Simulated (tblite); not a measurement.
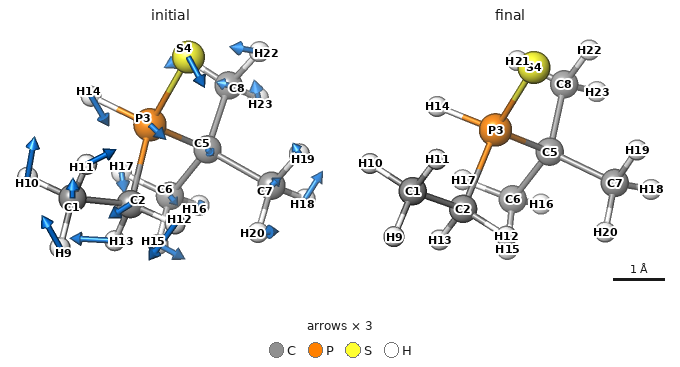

The structure of C6H15PS before (left) and after (right) a relaxation, at one scale. The blue arrows give the displacements, magnified 3 times.

Style: ball-and-stick. Shown from a free direction.

Computed with GFN2-xTB geometry optimisation, gas phase (tblite). 

> Summarise the run.

The energy falls by 26.0 kJ/mol in 96 geometry steps. H12 moves most after the best rigid fit: 0.33 Å. By element the largest moves are H 0.33 Å, S 0.24 Å, C 0.19 Å, P 0.15 Å. Some distances before and after: P3–S4 1.971 → 1.930 Å, C2–P3 1.813 → 1.845 Å, C5–C7 1.544 → 1.524 Å, C5–C8 1.539 → 1.527 Å. Among the angles between lasting bonds that change: C2–P3–H14 110.5° → 100.4°, S4–P3–H14 106.9° → 114.8°, C5–P3–H14 108.2° → 100.4°.

Time and hardware: the GFN2-xTB geometry optimisation behind this (23 atoms in its input) took 0.7 s of wall time on one thread of Arm Neoverse V2, with a peak memory of 0.18 GiB. The host was shared with other jobs, which can slow a run.
